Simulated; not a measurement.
```yaml
crystal:
  periodic: [false, false, false]
  atoms:
    - {symbol: Si, position_ang: [-0.539100, 0.240900, -0.690700]}
    - {symbol: C, position_ang: [0.571900, 0.075800, 0.610000]}
    - {symbol: Cl, position_ang: [0.771500, -1.448200, 1.681100]}
    - {symbol: H, position_ang: [-1.489100, -0.964600, -1.113400]}
    - {symbol: H, position_ang: [-0.649200, 1.338000, -1.534800]}
    - {symbol: H, position_ang: [1.127900, 0.765700, 1.005700]}
basis:
  gaussian: {orbitals: def2-TZVPP}
hamiltonian: {xc: pbe0, dispersion: d4}
output: {forces: true, orbitals: {seedname: orbitals}}
```

Geometry: atoms displaced at random (about 0.07 Å) from a stationary point of GFN2-xTB.

What structure does this define?

The molecule is CH3ClSi. SMILES: `[SiH2]=CCl`. It has no ring. Among its groups: C–Cl bond, Si–H bond. Coordination: 1 Si trigonal planar; 1 C trigonal planar.

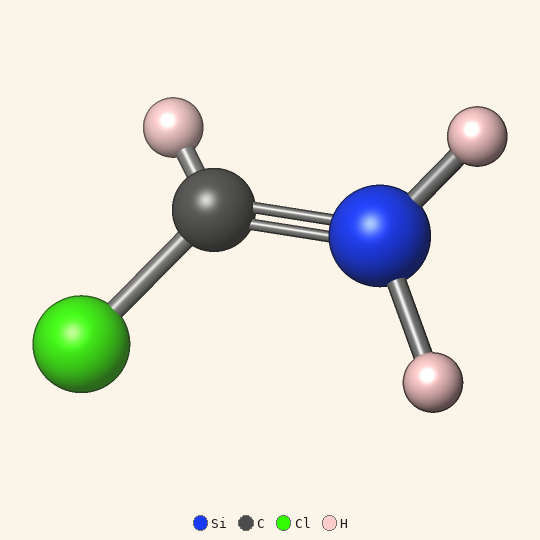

The picture comes from a calculation with the program.

Time and hardware: the PBE0-D4/def2-TZVPP run behind this (6 atoms in its input) took 1.4 s of wall time on 4 threads (processor not recorded). The program was a development build.
